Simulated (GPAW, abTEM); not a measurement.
## Does bonding show in the electron microscope? BAs monolayer

Question: image and diffraction simulations usually add up neutral spherical atoms. How large is the error for a BAs monolayer, in scanning-probe images and phase-contrast images?

The sheet lies in the middle of a cell with vacuum above and below. All numbers are calculated.

### 1. Find the equilibrium geometry

The density hangs on the geometry, so the atoms and the in-plane cell are relaxed first, with the symmetry held. The cutoff is set higher than for the density because stress converges slowly with plane waves.

Settings: GPAW 26.7.0, PBE, 750 eV, 8×8×1 k-points, Fermi–Dirac width 0.05 eV, BFGS to 0.02 eV/Å.

```text
cell
1.0
     3.390000000    0.000000000    0.000000000
    -1.695000000    2.935826119    0.000000000
     0.000000000   -0.000000000   10.000000000
B As
1 1
Direct
0.000000000 0.000000000 0.500000000
0.666666667 0.333333333 0.500000000
```

```console
$ OMP_NUM_THREADS=1 mpirun -n 4 gpaw python run.py > gpaw.log
```

```text
BFGS:    0      -10.629778        0.011230
cell  3.3900 3.3900 10.0000  90.00 90.00 120.00
volume 99.525 A^3, largest force 0.000 eV/A, largest stress 0.04 GPa
```

The starting cell already met the threshold. After 0 steps the area has changed by 0.0 % and the energy by 0.000 eV; the largest stress left is 0.04 GPa (averaged over the vacuum too). It took 8.3 s on 4 cores of Arm Neoverse N1 (shared host), peak memory 0.68 GiB.

Shortest distances after relaxation: As–B 1.957 Å, As–As 3.390 Å, B–B 3.390 Å.

### 2. Density and charge transfer

Fast electrons feel the potential of the nuclei and of all the electrons, so the PAW density is rebuilt with its core regions. Subtracting spherical free atoms from the same code cancels the cores and leaves the deformation density Δρ, the part due to bonding.

Settings: PBE, 600 eV, 9×9×1 k-points, Fermi–Dirac width 0.05 eV; primitive cell of 2 atoms.

```console
$ OMP_NUM_THREADS=1 mpirun -n 4 gpaw python run.py > gpaw.log
```

```text
|iter:   1|       0s |  -11.141592 | +0.17 |       |
|iter:   2|       1s |  -11.037193 | -1.16 | -0.73 |
|iter:   3|       1s |  -10.626728 | -1.27 | -0.78 |
...
|iter:   8|       2s |  -10.623529c| -6.24 | -3.86 |
|iter:   9|       3s |  -10.623530c| -7.02 | -4.56c|
|iter:  10|       3s |  -10.623530c| -7.82c| -5.41c|
```

```text
grid (40, 40, 120)  electrons 38.000  moved by bonding 0.500 e
deformation density beyond 0.5 A of the nuclei: max 0.252, min -0.103 e/A^3
atom        x       y       z   Voronoi charge  moment
B 1    0.0000  0.0000  0.5000     -0.143       0.00
As2    0.6667  0.3333  0.5000      0.143       0.00
mean inner potential of superposed free atoms 4.922 V
total magnetic moment 0.000 muB
```

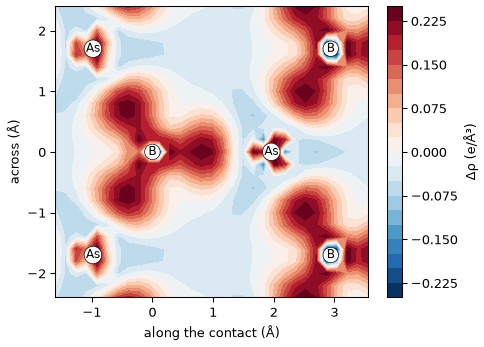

Deformation density in a plane through the shortest contact of the B atom at the origin; red gains electrons, blue loses them.

B gains most (-0.14 e) and As loses most (+0.14 e), which isn't the order of electronegativity: valence and coordination count too, and Voronoi cells cut space at the midplane whatever the atoms' sizes. Such charges fall far short of formal ones, since overlapping free atoms already put density on their neighbours. Along the shortest contact from the B atom at the map's origin, B–As at 1.96 Å, Δρ is +0.23 e/Å³ at the midpoint and highest, +0.25, 0.86 Å from B (points within 0.5 Å of a nucleus left out): a bond charge, the mark of covalency, pulled towards B. At the midpoints of other shortest contacts it is 0.00 (As–As, 3.39 Å) and -0.06 (B–B, 3.39 Å) e/Å³. Point values carry grid noise of about 0.01 e/Å³. The printed inner potential is divided by a volume that includes the vacuum. The run needed 10 iterations, 7.3 s.

### 3. Which functional?

The same geometry is run with other functionals, to see whether the bonding signal is larger than the spread between approximations. Free atoms are LDA for LDA and PBE otherwise; meta-GGAs and hybrids keep PBE cores. Any other changed setting is in the row's label.

| run | q(B) (e) | moved (e) | time |
| --- | --- | --- | --- |
| PBE | -0.143 | 0.500 | 7.3 s |
| LDA | -0.140 | 0.493 | 6.6 s |
| r2SCAN | -0.117 | 0.513 | 12 s |

The charge moved by bonding spans 0.493 to 0.513 e. Times are from shared hosts.

### 4. Scanning probe: integrated centre of mass and ABF

The integrated centre-of-mass signal follows the projected potential of a thin sample, so it responds to any shift of charge; annular bright field is given beside it. The probe is focused on the sheet.

Settings: abTEM 1.0.9, 60 kV, 4×2×1 cells, grid 100×86, 10 slices, atoms at rest, semi-angle 35 mrad, ABF 18–35 mrad, Gaussian source blur σ = 0.25 Å; iCOM in arbitrary units. Columns, named by their atoms per repeat: As (1.70, 0.98), B (0.00, 0.00), void (1.70, 4.89) Å; 'void' is a point in the widest open channel.

| column | iCOM − void, atoms | bonded | change (%) | ABF, atoms (%) | bonded (%) |
| --- | --- | --- | --- | --- | --- |
| As | 0.0287 | 0.0283 | -1.4 | 69.38 | 69.37 |
| B | 0.0096 | 0.0087 | -9.4 | 72.23 | 72.23 |

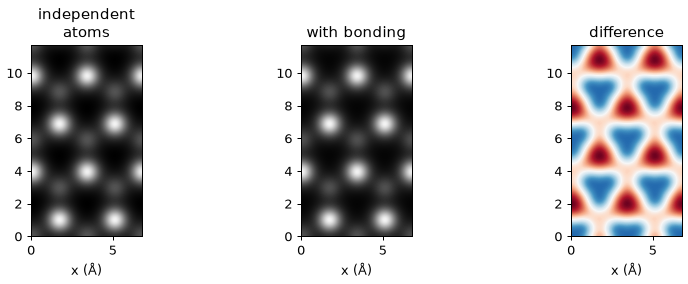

iCOM images: the first two share a grey scale; the difference (red positive) reaches 2 % of the image's range.

Against the void, B changes by -9.4 % and As by -1.4 %. Screening by site charges alone doesn't account for these signs and sizes; the redistribution between atoms, bonds and voids matters as well. All listed columns lose contrast, and since the void is the reference, a rise of its own potential counts in every figure. At these points the largest ABF change is 0.010 % of the beam. Time: 9.7 s.

### 5. Phase-contrast images through focus

Defocus sets how strongly, and with which sign, the lens passes each spatial frequency; bonding changes the potential mostly at the lowest ones. Defocus counts from the exit plane, 4.5 Å below the sheet's middle.

Settings: abTEM 1.0.9, 60 kV, 3×2×1 cells, grid 129×148, 10 slices, atoms at rest, Cs -8 μm, focal spread 30 Å, aperture 35 mrad; positive defocus is underfocus. Intensity relative to vacuum, independent atoms / with bonding. Columns, named by their atoms per repeat: As (1.70, 0.98), B (0.00, 0.00), void (1.70, 4.89) Å; 'void' is a point in the widest open channel.

| defocus (Å) | As | B | void |
| --- | --- | --- | --- |
| -200 | 1.013 / 1.013 | 1.046 / 1.049 | 1.109 / 1.107 |
| -130 | 1.082 / 1.082 | 0.857 / 0.849 | 0.752 / 0.757 |
| -40 | 1.147 / 1.148 | 1.044 / 1.039 | 0.961 / 0.967 |
| 130 | 0.826 / 0.826 | 0.916 / 0.921 | 1.002 / 0.993 |
| 200 | 1.206 / 1.208 | 0.975 / 0.973 | 0.902 / 0.905 |

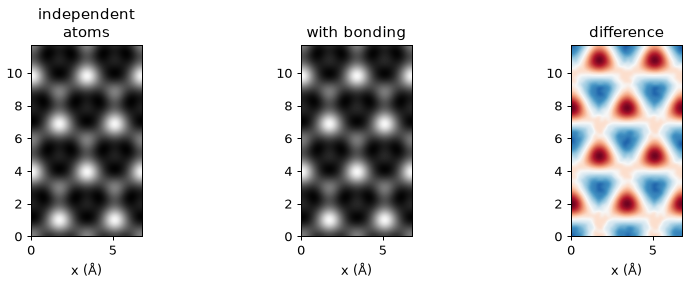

Images at -40 Å defocus: the first two share a grey scale; the difference (red positive) reaches 3 % of the image's range.

The largest change at any listed point, and its share of that image's contrast range (maximum minus minimum): 0.003 (2 %) at -200 Å, 0.008 (2 %) at -130 Å, 0.006 (3 %) at -40 Å, 0.009 (4 %) at 130 Å, 0.003 (1 %) at 200 Å.

### 6. Answer

Putting the DFT potential in place of independent atoms changes iCOM column contrast by -9.4 to -1.4 % and phase contrast by up to 4 % of its range. The shortest bond, B–As, has Δρ = +0.23 e/Å³ at its midpoint, a covalent bond charge. Limits: the bonding term is static and added to Lobato atoms; no inelastic scattering.

[Outputs are excerpts: Python notices, other lines and further rows are left out; steps that failed or that the build refused (PBEsol, TPSS) are not shown.]

[Logs are printed without paths, hosts, clocks, repeated set-up lines and the standing remarks that a program may print on its own settings, such as how far it seeks lower states.]
